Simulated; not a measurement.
# BBrH3OSi radical: reading failed and doubtful runs

3 inputs were typed for BBrH3OSi radical. Each is run as it stands; the log then has to tell whether the result can be used.

The runs use an electronic-structure code, Gaussian basis; the settings change from run to run.

## 1. The relaxed structure

An earlier PBE0-D4 in a triple-zeta def2 set relaxation fixed the geometry.

7 atoms, charge 0, spin multiplicity 2.

Atoms are counted from 1 here; the program's logs count them from 0.

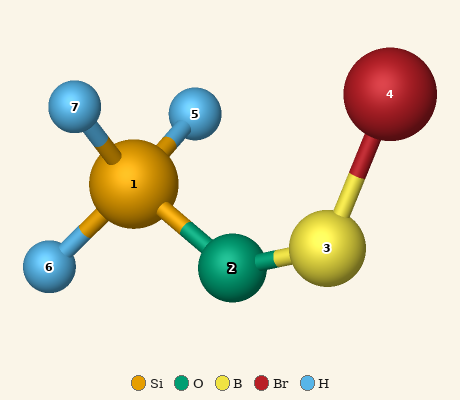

The structure; silicon amber, oxygen teal, boron yellow, bromine red, hydrogen blue; atoms are numbered from 1 in the order of the file.

Coordinates:

| atom | x (Å) | y (Å) | z (Å) |
| --- | --- | --- | --- |
| Si1 | 0.1474 | 0.8935 | -0.0146 |
| O2 | -0.6199 | -0.3654 | 0.7848 |
| B3 | -0.6966 | -1.6696 | 0.6270 |
| Br4 | 0.1834 | -2.6619 | -0.7811 |
| H5 | -0.3416 | 0.9465 | -1.4108 |
| H6 | -0.2213 | 2.1203 | 0.7229 |
| H7 | 1.6100 | 0.6687 | 0.0261 |

## 2. Try 1

The input, in.yaml:

```yaml
crystal:
  periodic: [false, false, false]
  atoms:
    - {symbol: Si, position_ang: [0.147356, 0.893463, -0.014552]}
    - {symbol: O, position_ang: [-0.619925, -0.365439, 0.784822]}
    - {symbol: B, position_ang: [-0.696596, -1.669645, 0.627005]}
    - {symbol: Br, position_ang: [0.183360, -2.661939, -0.781144]}
    - {symbol: H, position_ang: [-0.341588, 0.946544, -1.410838]}
    - {symbol: H, position_ang: [-0.221322, 2.120332, 0.722856]}
    - {symbol: H, position_ang: [1.610014, 0.668684, 0.026051]}
basis:
  gaussian: {orbitals: cc-pVTZ-DK}
magnetization: {spin_polarized: true, initial_magnetization: 1}
hamiltonian: {xc: {name: HF}}
correlation: {method: mp2}
kpoints: {mp_grid: {grid: [2, 2, 2]}}
output: {forces: true}
```

On the command line:

```bash
> dft run in.yaml --threads 4 --pin off --events-out ev --progress --plain --max-ram 10444MiB
```

Output:

```text
Error: invalid value for `basis.gaussian`: such a run doesn't read kpoints; remove what it names
```

It took 0.05 s on 4 threads of Intel Xeon 6975P-C, shared host.

**Diagnosis.** The program refused the input. The input holds a key that doesn't belong there. Fix: remove the key, or spell it as the input reference has it.

## 3. Try 2

The input, in.yaml:

```yaml
crystal:
  periodic: [false, false, false]
  atoms:
    - {symbol: h, position_ang: [0.147356, 0.893463, -0.014552]}
    - {symbol: O, position_ang: [-0.619925, -0.365439, 0.784822]}
    - {symbol: B, position_ang: [-0.696596, -1.669645, 0.627005]}
    - {symbol: Br, position_ang: [0.183360, -2.661939, -0.781144]}
    - {symbol: H, position_ang: [-0.341588, 0.946544, -1.410838]}
    - {symbol: H, position_ang: [-0.221322, 2.120332, 0.722856]}
    - {symbol: H, position_ang: [1.610014, 0.668684, 0.026051]}
basis:
  gaussian: {orbitals: x2c-TZVPPall}
magnetization: {spin_polarized: true, initial_magnetization: 1}
hamiltonian: {xc: {name: revPBE}}
scf: {lower_state_search: off}
output: {forces: true}
```

Launched as before.

Output:

```text
Error: YAML parse error: error: line 4 column 16: `h` is not an element symbol (H … Og, case-exact)
 --> <input>:4:16
  |
2 |   periodic: [false, false, false]
3 |   atoms:
4 |     - {symbol: h, position_ang: [0.147356, 0.893463, -0.014552]}
  |                ^ `h` is not an element symbol (H … Og, case-exact)
5 |     - {symbol: O, position_ang: [-0.619925, -0.365439, 0.784822]}
6 |     - {symbol: B, position_ang: [-0.696596, -1.669645, 0.627005]}
  |
```

It took 0.05 s on 4 threads of Intel Xeon 6975P-C, shared host.

**Diagnosis.** Refused before any calculation. An element symbol is wrong. Cure: correct the symbol.

## 4. Try 3

The input, in.yaml:

```yaml
crystal:
  periodic: [true, true, true]
  atoms:
    - {symbol: Si, position_ang: [0.147356, 0.893463, -0.014552]}
    - {symbol: O, position_ang: [-0.619925, -0.365439, 0.784822]}
    - {symbol: B, position_ang: [-0.696596, -1.669645, 0.627005]}
    - {symbol: Br, position_ang: [0.183360, -2.661939, -0.781144]}
    - {symbol: H, position_ang: [-0.341588, 0.946544, -1.410838]}
    - {symbol: H, position_ang: [-0.221322, 2.120332, 0.722856]}
    - {symbol: H, position_ang: [1.610014, 0.668684, 0.026051]}
basis:
  gaussian: {orbitals: def2-TZVPD}
magnetization: {spin_polarized: true, initial_magnetization: 1}
hamiltonian: {xc: {name: rPW86-PBE}, dispersion: d3bj}
scf: {lower_state_search: off}
```

The command is unchanged.

Output:

```text
Error: YAML parse error: error: line 2 column 3: crystal: missing field `lattice` (a structure is typed as `lattice` and `atoms`, a molecule's as `atoms` in Å alone, or read from a run's directory, `checkpoint`)
 --> <input>:2:3
  |
1 | crystal:
2 |   periodic: [true, true, true]
  |   ^ crystal: missing field `lattice` (a structure is typed as `lattice` and `atoms`, a molecule's as `atoms` in Å alone, or read from a run's directory, `checkpoint`)
3 |   atoms:
4 |     - {symbol: Si, position_ang: [0.147356, 0.893463, -0.014552]}
  |
```

Run time: 0.05 s. Hardware: 4 threads of Intel Xeon 6975P-C, shared host.

What is wrong: Refused before any calculation. The molecule is marked periodic without a cell. To mend it, set periodic to false, or give a lattice.

## 5. How the tries ended

| try | level | ended | cause | time |
| --- | --- | --- | --- | --- |
| 1 | MP2/cc-pVTZ-DK | refused | the input holds a key that doesn't belong there | 0.05 s |
| 2 | revPBE/x2c-TZVPPall | refused | an element symbol is wrong | 0.05 s |
| 3 | rPW86-PBE/def2-TZVPD | refused | the molecule is marked periodic without a cell | 0.05 s |

**Reading.** 3 refused. A refusal costs next to no computing time.
